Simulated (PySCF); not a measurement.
# B2Cl2H6N2: the cost of one run

The runs use PySCF 2.14.0, with density-fitted response routines of our own; the level of theory stands in each step. All values are computed, except where a source is named. Atoms count from 0, in the outputs and in this text.

## (1) The molecule as given

12 atoms, charge 0, multiplicity 1; geometry from: GFN2-xTB. The atoms were then displaced at random by about 0.01 Å, so the start is not that level's minimum.

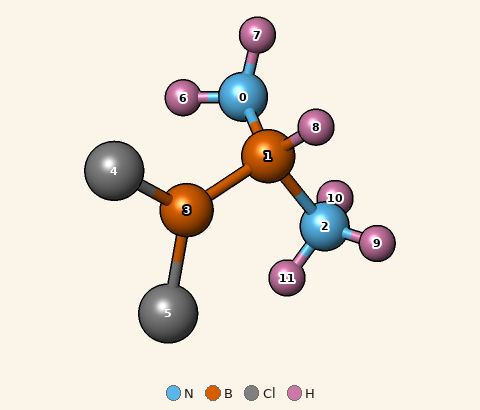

As it starts; nitrogen blue, boron orange, chlorine grey, hydrogen pink, atoms numbered.

## (2) Relaxing the molecule at PBE0-D3(BJ)/def2-SVP

The job: settings as JSON, then the geometry in Å.

```
{"job": {"xc": "PBE0", "basis": "def2-SVP", "d3": "d3bj", "grid": 1, "shake": 0.01, "kind": "geom"}, "charge": 0, "multiplicity": 1}
N     -0.724380     1.271220    -0.391100
B      0.223490     0.148000    -0.480400
N     -0.819770    -1.192390    -0.250570
B      1.390560     0.104570     0.796300
Cl     2.684180     1.169720     1.004020
Cl     1.146120    -1.032990     2.128550
H     -0.734070     1.839640     0.453340
H     -0.741490     1.936500    -1.182050
H      0.646870     0.015250    -1.563640
H     -0.619400    -1.946260    -0.882880
H     -1.745850    -0.825550    -0.362060
H     -0.666560    -1.515980     0.721460
```

Started as:

```bash
> OMP_NUM_THREADS=1 python probes_run.py task.json out
```

One launch serves the whole session: the jobs run in the order shown.

**Question.** How long does this first job take on 1 thread of Arm Neoverse V1, shared host, and how much memory does it need?

About 2 min, with a peak of 0.51 GiB.
